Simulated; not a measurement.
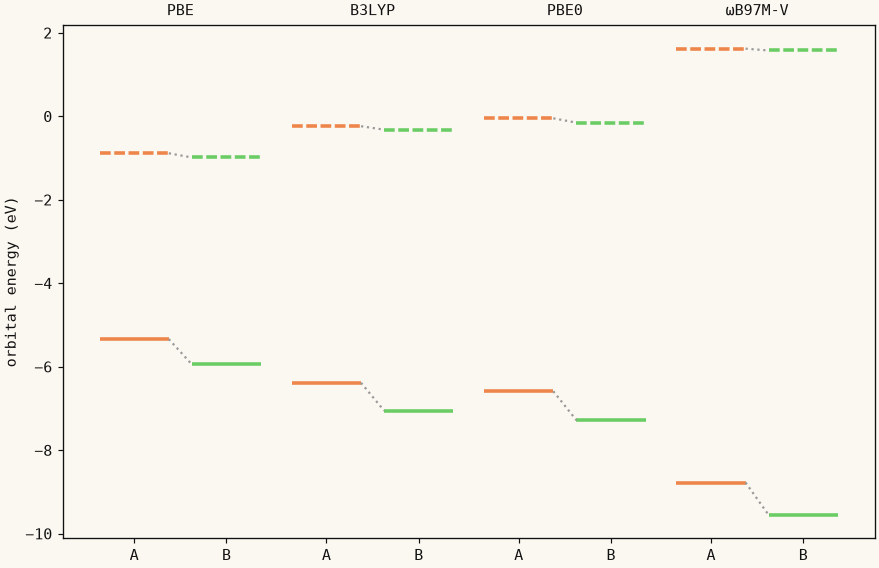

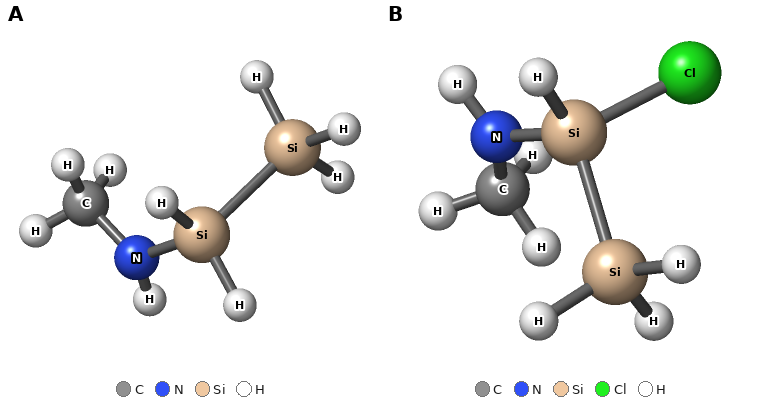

One change: A, CH₉NSi₂ (SMILES CN[SiH2][SiH3]), becomes B, CH₈ClNSi₂ (SMILES CN[Si@@H]([SiH3])Cl). H on Si is replaced by Cl. HOMO (solid) and LUMO (dashed) computed in def2-TZVPP at PBE0-D4/def2-TZVP geometries, both minima by their frequencies, gas phase. Empty levels above zero depend strongly on the basis.

What does the change do to HOMO and LUMO?

PBE: the HOMO falls by 0.61 eV, the LUMO falls by 0.10 eV, and the separation goes from 4.45 to 4.96 eV. B3LYP: the HOMO falls by 0.67 eV, the LUMO falls by 0.08 eV, and the separation goes from 6.15 to 6.73 eV. PBE0: the HOMO falls by 0.69 eV, the LUMO falls by 0.10 eV, and the separation goes from 6.54 to 7.13 eV. ωB97M-V: the HOMO falls by 0.78 eV, the LUMO falls by 0.04 eV, and the separation goes from 10.40 to 11.13 eV.

Do the functionals agree on the effect?

They agree on the direction for both levels; the HOMO shift lies between −0.78 and −0.61 eV and the LUMO shift between −0.10 and −0.04 eV, while the separations themselves differ by up to 6.2 eV between functionals.

Note: one conformer of each flexible molecule.
